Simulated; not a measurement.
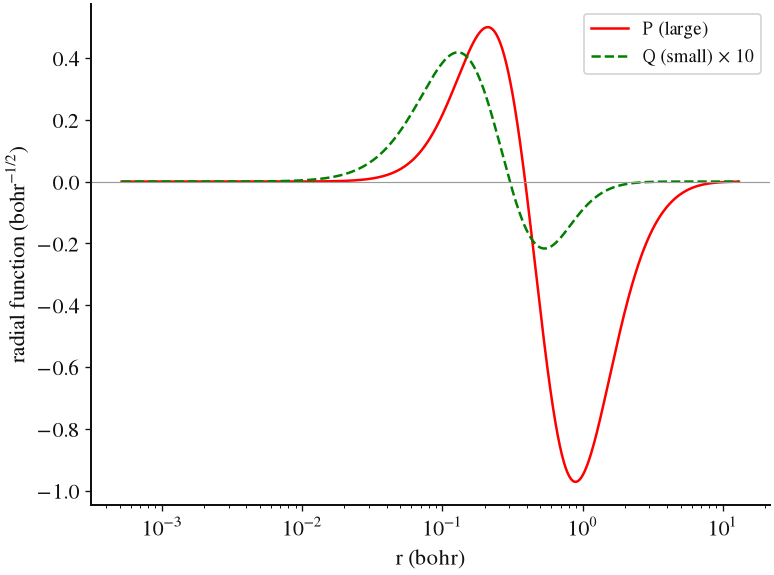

A free Bk atom in the configuration [Rn] 5f9 7s2 (5f5/2: 6, 5f7/2: 3). Computed with the in-house radial solver: Dirac Kohn-Sham, PBE, spin-unpolarised, spherical densities, point nucleus.

The plot shows the large and small radial components of the 5f5/2 spinor.

> Read the plot.

The spinor has κ = 3: the large component has l = 3 and 1 radial node (r = 0.390 bohr), the small one has l = 2. The small component carries 0.042 % of the norm; ⟨r⟩ = 1.23 bohr and the eigenvalue is −4.04 eV.

Timing: the run behind this needed 0.17 s of wall time on one thread (processor not recorded).
